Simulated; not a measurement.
# Atomic calculation for Co

A free Co atom in the configuration [Ar] 3d7 4s2. Computed at this level: scalar-relativistic Kohn-Sham, BLYP, spin-unpolarised, spherical densities, point nucleus (the in-house radial solver).

The input:
```
Z 27
configuration [Ar] 3d7 4s2
relativity scalar-relativistic
functional b88,lyp
spin unpolarised
nucleus point
c 137.035999084
```

Energies in input and log are in hartree, lengths in bohr.

Hardware: 1 thread of Arm Neoverse N1, 77 GiB of memory available, shared host.

The run was one of a batch that the task file lists, launched with:
```bash
python <driver script> task.json out
```

Output:
```
1s      1   2.0000        -279.12908414
2s      1   2.0000         -33.04090280
2p      1   6.0000         -28.30622470
3s      1   2.0000          -3.75272613
3p      1   6.0000          -2.40469636
3d      1   7.0000          -0.29784866
4s      1   2.0000          -0.19898034
Etot -1393.4831452558624
Ekin 1411.552931510773
Encl -3337.8031932631375
Eh 592.4168693548371
Exc -59.649752858334956
err 3.0009968378494266e-09
it 15
```

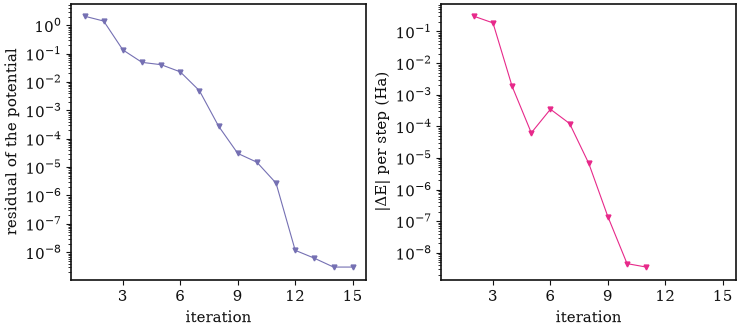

**Figure 1.** Convergence: residual of the potential and change of the energy from step to step (the smallest changes aren't drawn) against the iteration. The residual falls almost steadily, with no more than small rises or pauses. It goes from 2.1 to 3.0×10⁻⁹ in 15 steps.

Orbitals:

```csv
orbital,occupation,energy (eV),⟨r⟩ (bohr),outer maximum (bohr)
1s,2,−7595.5,0.05619,0.0368
2s,2,−899.089,0.2555,0.213
2p,6,−770.252,0.2250,0.172
3s,2,−102.117,0.7737,0.668
3p,6,−65.435,0.8161,0.678
3d,7,−8.105,1.072,0.666
4s,2,−5.415,2.893,2.30
```

Slater integrals of the outer shells (hartree):

| integral | value |
| --- | --- |
| F0(4s,4s) | 0.3133 |
| F0(4s,3d) | 0.4013 |
| G2(4s,3d) | 0.0490 |
| F0(4s,3p) | 0.4115 |
| G1(4s,3p) | 0.0207 |
| F0(4s,3s) | 0.4129 |
| G0(4s,3s) | 0.0148 |
| F0(3d,3d) | 0.8819 |
| F2(3d,3d) | 0.3962 |
| F4(3d,3d) | 0.2444 |
| F0(3d,3p) | 0.9802 |
| F2(3d,3p) | 0.4537 |
| G1(3d,3p) | 0.5615 |
| G3(3d,3p) | 0.3381 |

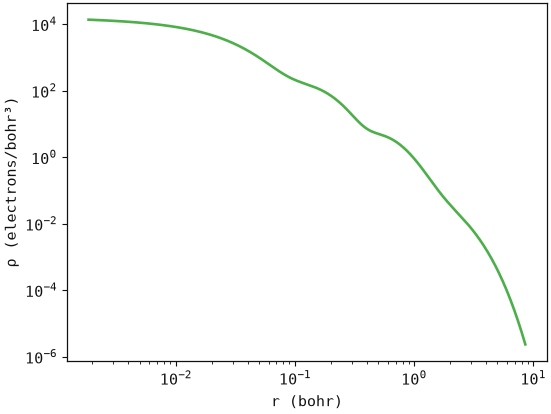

**Figure 2.** The electron density ρ(r) on a logarithmic scale. The density falls from 14000 electrons/bohr³ at the inner end (r = 0.0019 bohr) to 0.001 at r = 4.39 bohr, a common measure of the size of an atom or ion. The highest occupied orbital, 4s (⟨r⟩ = 2.89 bohr, −5.41 eV), is also the most diffuse and sets the fall-off far out: over the last part drawn ln ρ falls by 1.4 per bohr, against 2√(−2ε) = 1.3 for the pure exponential. The steps in the slope mark the shells; the radial density has its minima at 0.085 and 0.42 bohr.

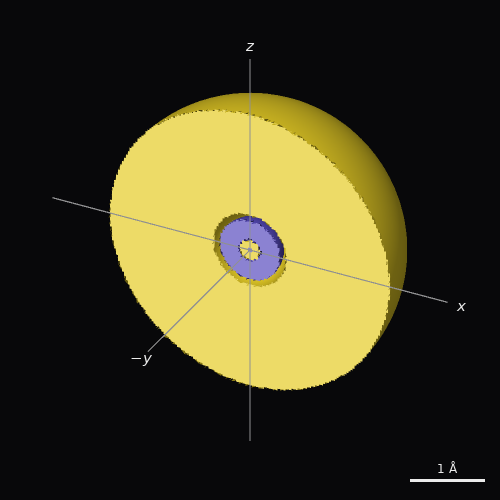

**Figure 3.** One occupied orbital is shown. The surface of constant |ψ| that holds about 85 % of the electron is drawn, yellow where ψ is positive and blue where it is negative, with the half in front of the xz plane cut away and the cut face painted. The radial function comes from the spherical calculation and is multiplied by a real spherical harmonic; the overall sign is chosen so that the largest lobe of P(r) is positive; at the scalar-relativistic level it is the large component. It is 4s. It has no angular node and 3 radial nodes, at r = 0.0728, 0.305 and 0.959 bohr; only the outer 2 can be made out at this scale. The outermost maximum of P² lies at 2.30 bohr, ⟨r⟩ = 2.89 bohr, 90 % of the charge lies within 4.46 bohr, and the eigenvalue is −5.41 eV, with 2 electrons in the shell.

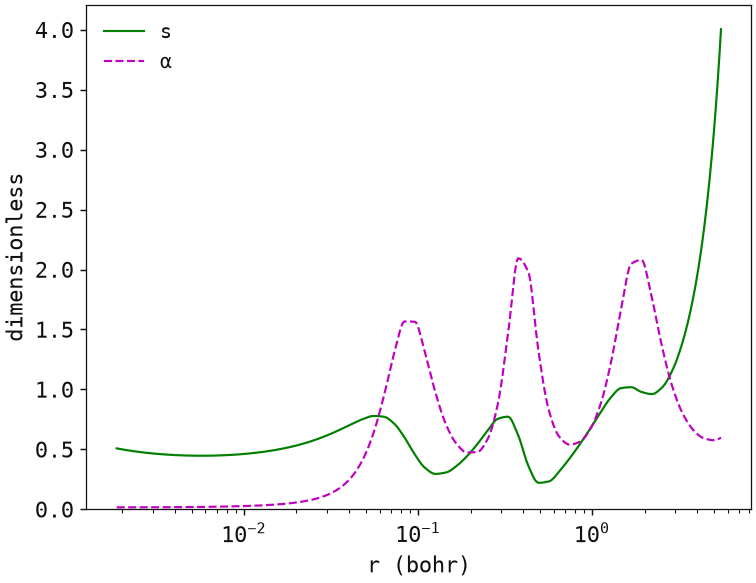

**Figure 4.** The reduced density gradient s and the kinetic indicator α = (τ − τW)/τunif, the ingredients of GGAs and meta-GGAs. s starts near 0.51 at the inner end, has maxima between the shells at r = 0.055 bohr (0.78), 0.33 bohr (0.77) and 1.7 bohr (1.02), and grows in the tail, to 4.0 at 5.5 bohr. α peaks at r = 0.084 bohr (1.6), 0.38 bohr (2.1) and 1.9 bohr (2.1), where shells overlap, and is small where one s orbital dominates.

Summary:

- outcome: converged
- total energy: −1393.4831 hartree
- kinetic energy: 1411.5529 hartree
- electron–nucleus energy: −3337.8032 hartree
- Hartree energy: 592.416869 hartree
- exchange–correlation energy: −59.649753 hartree
- radius at density 0.001 e/bohr³: 4.39 bohr
- SCF iterations: 15

The run behind this needed 0.12 s (wall time) on one thread of Arm Neoverse N1. The machine was shared, so the time is rough.
